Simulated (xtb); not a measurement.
Run report: B$_{2}$SiNH$_{5}$, molecular dynamics

B$_{2}$SiNH$_{5}$, SMILES BN1B[SiH2]1, computed with GFN-FF (xtb 6.7.1).

The dynamics carries a metadynamics bias. The geometry was optimised with GFN2-xTB.

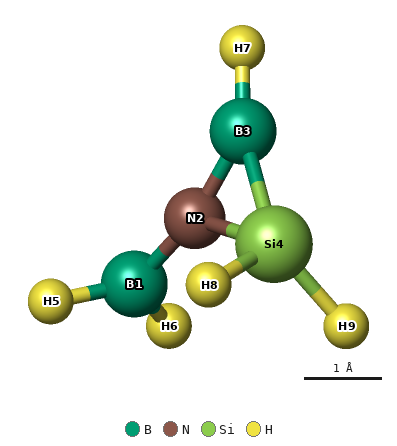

Figure 1. The input geometry (ball-and-stick view, seen at an oblique angle; atoms are numbered from 1 in the order of the input). Bond lengths as drawn: B–H 1.16 to 1.18 Å, B–N 1.37 to 1.38 Å, B–Si 1.89 Å, H–Si 1.47 Å and N–Si 1.86 Å.

## The input (start.xyz)
```
9
start
B     -0.899490     1.194780     0.302620
N      0.211240     0.382550     0.149040
B      1.514510    -0.032230     0.135570
Si     0.320420    -1.382100    -0.432470
H     -1.534360     1.123600     1.291490
H     -1.238980     1.891910    -0.583210
H      2.511540     0.480310     0.430820
H     -0.492420    -2.233160     0.450170
H     -0.303970    -1.471950    -1.761130
```

## File .CHRG
```
0
```

## File .UHF
```
0
```

## File detailed.inp
```
$md
   temp=100
   time=0.1
   step=4
   dump=4
   hmass=4
   shake=2
   sccacc=0.5
$metadyn
   kpush=0.09
   alp=0.3
$wall
   potential=logfermi
   sphere: 7.6, all
$end
```

Launch command:
```bash
xtb start.xyz --metadyn 10 -I detailed.inp --gff > start.out
```

## Output
```
* xtb version 6.7.1
   ID    Z sym.   atoms
    1    5 B      1, 3
    2    7 N      2
    3   14 Si     4
    4    1 H      5-9
spherical wallpotential with radius    4.0217472 Å

           -------------------------------------------------
          |                Calculation Setup                |
           -------------------------------------------------

          program call               : xtb start.xyz --metadyn 10 -I detailed.inp --gff
          coordinate file            : start.xyz
          omp threads                :                     1

          charge from .CHRG file: 0

          ==================== Thresholds ====================
          CN  :   150.00000
          rep :   500.00000
          disp:  2500.00000
          HB1 :   250.00000
          HB2 :   450.00000

          Pauling EN used:
          Z : 1  EN :  2.20
          Z : 5  EN :  2.04
          Z : 7  EN :  3.04
          Z :14  EN :  1.90
          electric field strengths (au): 0.000

           -------------------------------------------------
          |           Force Field Initialization            |
           -------------------------------------------------

          distances ...
          ----------------------------------------
          generating topology and atomic info file ...
          pair mat ...
          computing topology distances matrix with Floyd-Warshall algo ...
          making topology EEQ charges ...
          #fragments for EEQ constrain: 1
          ----------------------------------------
          generating topology and atomic info file ...
          pair mat ...
          computing topology distances matrix with Floyd-Warshall algo ...
          making topology EEQ charges ...
          #fragments for EEQ constrain: 1
          rings ...
          # BATM   34
          # H in HB   5

  atom   neighbors  erfCN metchar sp-hybrid imet pi  qest     coordinates
    1  B       3    2.76   0.03         2    0    1  -0.006   -1.699790    2.257807    0.571869
    2  N       3    2.78   0.00         3    0    1  -0.159    0.399186    0.722915    0.281645
    3  B       3    2.77   0.02         2    0    1  -0.053    2.862009   -0.060906    0.256190
    4  Si      4    3.46   0.04         3    0    0   0.113    0.605506   -2.611790   -0.817250
    5  H       1    0.96   0.01         0    0    0   0.031   -2.899520    2.123296    2.440562
    6  H       1    0.96   0.01         0    0    0   0.031   -2.341333    3.575192   -1.102107
    7  H       1    0.96   0.01         0    0    0   0.044    4.746123    0.907654    0.814132
    8  H       1    0.96   0.01         0    0    0  -0.000   -0.930539   -4.220061    0.850698
    9  H       1    0.96   0.01         0    0    0  -0.000   -0.574420   -2.781582   -3.328053

          #atoms :   9
          #bonds :   9
          #angl  :   15
          #tors  :   20
          #nmol  :   1
          #optfrag :   1
           -------------------------------------------------
          |                   G F N - F F                   |
          |          A general generic force-field          |
          |                  Version 1.0.3                  |
           -------------------------------------------------
          Number of HB bonds (bound hydrogen)     30
          Number of HB bonds (unbound hydrogen)   0
          Number of XB bonds                      0

 E+G (total)                   0 d,  0 h,  0 min,  0.000 sec
 distance/D3 list               ...        0 min,  0.000 sec (  1.025%)
 non bonded repulsion           ...        0 min,  0.000 sec ( 16.489%)
 dCN                            ...        0 min,  0.000 sec (  3.761%)
 EEQ energy and q               ...        0 min,  0.000 sec ( 13.513%)
 D3                             ...        0 min,  0.000 sec ( 13.234%)
 EEQ gradient                   ...        0 min,  0.000 sec (  3.105%)
 bonds                          ...        0 min,  0.000 sec (  8.833%)
 bend and torsion               ...        0 min,  0.000 sec ( 15.559%)
 bonded ATM                     ...        0 min,  0.000 sec (  6.279%)
 HB/XB (incl list setup)        ...        0 min,  0.000 sec ( 11.514%)

         :::::::::::::::::::::::::::::::::::::::::::::::::::::
         ::                     SUMMARY                     ::
         :::::::::::::::::::::::::::::::::::::::::::::::::::::
         :: total energy              -1.084663584914 Eh    ::
         :: gradient norm              0.046411113185 Eh/a0 ::
         ::.................................................::
         :: bond energy               -1.124516631489 Eh    ::
         :: angle energy               0.019345777016 Eh    ::
         :: torsion energy             0.004112552749 Eh    ::
         :: repulsion energy           0.030848274216 Eh    ::
         :: electrostat energy        -0.010832290332 Eh    ::
         :: dispersion energy         -0.003647670270 Eh    ::
         :: HB energy                  0.000000000000 Eh    ::
         :: XB energy                  0.000000000000 Eh    ::
         :: bonded atm energy          0.000026403092 Eh    ::
         :: external energy            0.000000000000 Eh    ::
         :: add. restraining           0.000000000104 Eh    ::
         :: total charge              -0.000000000000 e     ::
         :::::::::::::::::::::::::::::::::::::::::::::::::::::

           -------------------------------------------------
          |                Property Printout                |
           -------------------------------------------------

molecular dipole:
                 x           y           z       tot (Debye)
 q only:       -0.056      -0.207      -0.076       0.578

           -------------------------------------------------
          | TOTAL ENERGY               -1.084663584914 Eh   |
          | GRADIENT NORM               0.046411113185 Eh/α |
           -------------------------------------------------
           -------------------------------------------------
          |                  Meta Dynamics                  |
           -------------------------------------------------
 trajectories on xtb.trj or xtb.trj.<n>

 MD time /ps        :    0.10
 dt /fs             :    4.00
 SCC accuracy       :    0.50
 temperature /K     :  100.00
 max steps          :    25
 block length (av.) :  1250
 dumpstep(trj) /fs  :    4.00     1
 dumpstep(coords)/fs: 1000.00   250
 H atoms mass (amu) :     4
 # deg. of freedom  :    27
 SHAKE on. # bonds  :           0  all: T
 Berendsen THERMOSTAT on
 --- metadynamics parameter ---
 kpush  :    0.090
 alpha  :    0.300
 update :      10
         time (ps)    <Epot>      Ekin   <T>   T     Etot
      0    0.00      0.00000   0.0114    0.    0.    -1.07191
 average properties
 Epot               :  -1.0334050183383954
 Epot (accurate SCC):  -1.0762651124878162
 Ekin               :   1.3871569320757480E-002
 Etot               :  -1.0195334490176378
 T                  :   324.46661296512713
 normal exit of md()
########################################################################
[WARNING] Runtime exception occurred
-1- gfnff_setup: Could not read topology file.
########################################################################

------------------------------------------------------------------------
------------------------------------------------------------------------
 total:
 *  cpu-time:     0 d,  0 h,  0 min,  0.006 sec
 * ratio c/w:     0.999 speedup
 SCF:
 *  cpu-time:     0 d,  0 h,  0 min,  0.000 sec
 * ratio c/w:     0.996 speedup
 MD:
 *  cpu-time:     0 d,  0 h,  0 min,  0.003 sec
 * ratio c/w:     1.000 speedup
```

## Standard error
```
normal termination of xtb
```

## Trajectory as extended XYZ (Å, eV, eV/Å), 20 of the 25 frames kept, from step=0 to step=24
```
9
Properties=species:S:1:pos:R:3 step=0 time_fs=0.0 energy=-29.47847
B    -0.8995    1.1948    0.3026
N     0.2112    0.3826    0.1490
B     1.5145   -0.0322    0.1356
Si    0.3204   -1.3821   -0.4325
H    -1.5344    1.1236    1.2915
H    -1.2390    1.8919   -0.5832
H     2.5115    0.4803    0.4308
H    -0.4924   -2.2332    0.4502
H    -0.3040   -1.4720   -1.7611
9
Properties=species:S:1:pos:R:3 step=1 time_fs=4.0 energy=-29.39029
B    -0.9225    1.1930    0.2935
N     0.2153    0.3783    0.1539
B     1.5229   -0.0481    0.1243
Si    0.3266   -1.3873   -0.4252
H    -1.4962    1.1607    1.2498
H    -1.2745    1.8526   -0.6151
H     2.4821    0.4550    0.4721
H    -0.4581   -2.2583    0.4805
H    -0.3437   -1.4308   -1.7863
9
Properties=species:S:1:pos:R:3 step=3 time_fs=12.0 energy=-29.43174
B    -0.9415    1.2035    0.2564
N     0.2065    0.3457    0.1584
B     1.5702   -0.0823    0.0954
Si    0.3256   -1.3809   -0.4314
H    -1.4835    1.2381    1.2977
H    -1.3448    1.7928   -0.6456
H     2.4877    0.4545    0.5882
H    -0.3903   -2.2578    0.4978
H    -0.3979   -1.3148   -1.7305
9
Properties=species:S:1:pos:R:3 step=4 time_fs=16.0 energy=-29.36411
B    -0.9384    1.1999    0.2414
N     0.2013    0.3177    0.1543
B     1.5959   -0.0895    0.0832
Si    0.3216   -1.3769   -0.4394
H    -1.4902    1.2803    1.3344
H    -1.3853    1.7713   -0.6750
H     2.4974    0.4636    0.6546
H    -0.3650   -2.2425    0.4991
H    -0.4173   -1.2605   -1.6615
9
Properties=species:S:1:pos:R:3 step=5 time_fs=20.0 energy=-29.29626
B    -0.9354    1.1916    0.2439
N     0.2020    0.2875    0.1476
B     1.6188   -0.0818    0.0777
Si    0.3202   -1.3736   -0.4475
H    -1.4796    1.3213    1.3320
H    -1.4229    1.7475   -0.7062
H     2.4882    0.4630    0.7126
H    -0.3542   -2.2252    0.5029
H    -0.4545   -1.2103   -1.6018
9
Properties=species:S:1:pos:R:3 step=6 time_fs=24.0 energy=-29.31680
B    -0.9332    1.1816    0.2545
N     0.2088    0.2628    0.1417
B     1.6337   -0.0602    0.0792
Si    0.3247   -1.3729   -0.4543
H    -1.4509    1.3581    1.2932
H    -1.4472    1.7091   -0.7189
H     2.4576    0.4510    0.7595
H    -0.3608   -2.2082    0.5113
H    -0.5235   -1.1635   -1.5696
9
Properties=species:S:1:pos:R:3 step=8 time_fs=32.0 energy=-29.35944
B    -0.9051    1.1477    0.2419
N     0.2260    0.2555    0.1437
B     1.6241   -0.0008    0.0850
Si    0.3456   -1.3845   -0.4727
H    -1.3930    1.4301    1.2345
H    -1.4477    1.5828   -0.6738
H     2.3783    0.4214    0.8559
H    -0.4075   -2.1590    0.5277
H    -0.7113   -1.0908   -1.5287
9
Properties=species:S:1:pos:R:3 step=9 time_fs=36.0 energy=-29.31786
B    -0.8767    1.1216    0.2264
N     0.2316    0.2688    0.1503
B     1.6063    0.0268    0.0831
Si    0.3536   -1.3940   -0.4882
H    -1.3712    1.4687    1.2410
H    -1.4445    1.5144   -0.6611
H     2.3428    0.4112    0.9176
H    -0.4323   -2.1181    0.5243
H    -0.7809   -1.0755   -1.4729
9
Properties=species:S:1:pos:R:3 step=10 time_fs=40.0 energy=-29.28511
B    -0.8542    1.1009    0.2272
N     0.2375    0.2792    0.1558
B     1.5945    0.0508    0.0814
Si    0.3568   -1.4013   -0.5070
H    -1.3388    1.5009    1.2462
H    -1.4534    1.4518   -0.6850
H     2.3025    0.3982    0.9778
H    -0.4520   -2.0668    0.5103
H    -0.8168   -1.0778   -1.3854
9
Properties=species:S:1:pos:R:3 step=11 time_fs=44.0 energy=-29.28211
B    -0.8527    1.0973    0.2427
N     0.2461    0.2773    0.1574
B     1.5979    0.0695    0.0834
Si    0.3573   -1.4032   -0.5260
H    -1.2911    1.5234    1.2410
H    -1.4670    1.3880   -0.7305
H     2.2521    0.3790    1.0263
H    -0.4676   -2.0111    0.4904
H    -0.8309   -1.0938   -1.2824
9
Properties=species:S:1:pos:R:3 step=13 time_fs=52.0 energy=-29.17607
B    -0.8962    1.1195    0.2504
N     0.2538    0.2479    0.1491
B     1.6427    0.0805    0.0926
Si    0.3672   -1.3877   -0.5543
H    -1.1863    1.5732    1.2626
H    -1.4704    1.2422   -0.7820
H     2.1473    0.3282    1.1031
H    -0.4958   -1.9166    0.4649
H    -0.9000   -1.1369   -1.1219
9
Properties=species:S:1:pos:R:3 step=14 time_fs=56.0 energy=-29.10669
B    -0.9105    1.1196    0.2329
N     0.2464    0.2383    0.1414
B     1.6628    0.0713    0.0948
Si    0.3794   -1.3723   -0.5628
H    -1.1417    1.6128    1.2987
H    -1.4707    1.1704   -0.7796
H     2.1113    0.3018    1.1495
H    -0.5055   -1.8876    0.4681
H    -0.9738   -1.1576   -1.0819
9
Properties=species:S:1:pos:R:3 step=15 time_fs=60.0 energy=-28.99958
B    -0.9084    1.1095    0.2221
N     0.2371    0.2404    0.1321
B     1.6677    0.0556    0.0996
Si    0.3906   -1.3543   -0.5695
H    -1.0977    1.6493    1.3144
H    -1.4882    1.1061   -0.7797
H     2.0871    0.2732    1.1950
H    -0.5041   -1.8706    0.4769
H    -1.0421   -1.1821   -1.0564
9
Properties=species:S:1:pos:R:3 step=16 time_fs=64.0 energy=-28.99774
B    -0.8946    1.0961    0.2267
N     0.2334    0.2539    0.1216
B     1.6553    0.0373    0.1144
Si    0.3949   -1.3360   -0.5759
H    -1.0519    1.6721    1.2884
H    -1.5247    1.0499   -0.7828
H     2.0691    0.2390    1.2239
H    -0.4852   -1.8626    0.4842
H    -1.0739   -1.2128   -1.0342
9
Properties=species:S:1:pos:R:3 step=18 time_fs=72.0 energy=-29.13790
B    -0.8790    1.0717    0.2342
N     0.2557    0.3030    0.0953
B     1.6037    0.0021    0.1792
Si    0.3779   -1.3059   -0.5905
H    -0.9639    1.7032    1.1714
H    -1.6052    0.9627   -0.7210
H     2.0470    0.1540    1.2308
H    -0.3922   -1.8716    0.4946
H    -1.0138   -1.2842   -0.9963
9
Properties=species:S:1:pos:R:3 step=19 time_fs=76.0 energy=-29.16492
B    -0.8887    1.0555    0.2175
N     0.2731    0.3353    0.0772
B     1.5854   -0.0181    0.2179
Si    0.3646   -1.2954   -0.5989
H    -0.9282    1.7447    1.1332
H    -1.6413    0.9314   -0.6496
H     2.0516    0.1089    1.2445
H    -0.3264   -1.8923    0.5111
H    -0.9751   -1.3168   -0.9971
9
Properties=species:S:1:pos:R:3 step=20 time_fs=80.0 energy=-29.21189
B    -0.9032    1.0402    0.2008
N     0.2867    0.3705    0.0546
B     1.5819   -0.0434    0.2528
Si    0.3551   -1.2871   -0.6068
H    -0.8992    1.8039    1.1055
H    -1.6953    0.9023   -0.5823
H     2.0700    0.0648    1.2856
H    -0.2517   -1.9237    0.5403
H    -0.9757   -1.3442   -1.0223
9
Properties=species:S:1:pos:R:3 step=21 time_fs=84.0 energy=-29.28822
B    -0.9156    1.0369    0.1996
N     0.2975    0.4018    0.0284
B     1.5925   -0.0719    0.2846
Si    0.3500   -1.2796   -0.6131
H    -0.8775    1.8632    1.0667
H    -1.7815    0.8689   -0.5384
H     2.0941    0.0209    1.3454
H    -0.1676   -1.9598    0.5740
H    -1.0164   -1.3663   -1.0673
9
Properties=species:S:1:pos:R:3 step=23 time_fs=92.0 energy=-29.13867
B    -0.9479    1.0674    0.2202
N     0.3276    0.4279   -0.0289
B     1.6254   -0.1183    0.3527
Si    0.3373   -1.2655   -0.6207
H    -0.8568    1.9631    0.9459
H    -1.9607    0.7973   -0.4504
H     2.1149   -0.0736    1.4456
H     0.0274   -2.0156    0.6097
H    -1.0918   -1.3914   -1.1561
9
Properties=species:S:1:pos:R:3 step=24 time_fs=96.0 energy=-29.09417
B    -0.9668    1.0768    0.2168
N     0.3442    0.4268   -0.0524
B     1.6293   -0.1321    0.3866
Si    0.3251   -1.2592   -0.6238
H    -0.8559    2.0234    0.8843
H    -1.9986    0.7724   -0.3682
H     2.1026   -0.1235    1.4722
H     0.1310   -2.0290    0.6031
H    -1.0779   -1.3922   -1.1747
```

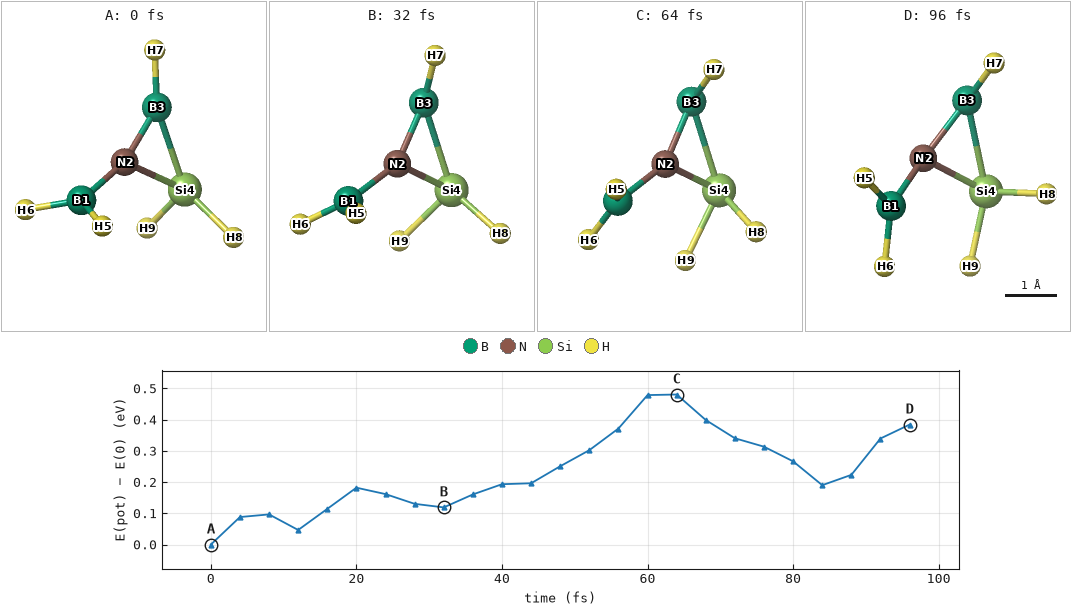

Figure 2. Frames of the molecular dynamics (ball-and-stick, seen at a tilt) above the curves, on which the letters mark them. The trajectory kept here has 25 frames over 96 fs. The potential energy ends 0.384 eV above its first value. After an unweighted best fit of the last frame on the first, the root-mean-square displacement is 0.82 Å.

## Results in brief

| quantity | value |
| --- | --- |
| outcome | finished |
| trajectory | 25 frames kept, 96 fs |
| potential energy (a single point apart from the frames shown) | −1.084664 hartree |
| dispersion energy (a single point apart from the frames shown) | −0.003648 hartree |
| hardware | 1 thread of Intel Xeon (Sapphire Rapids), 192 GiB of memory available, shared host |
| peak memory | 0.068 GiB |

## Notes

So short a trajectory is not equilibrated.
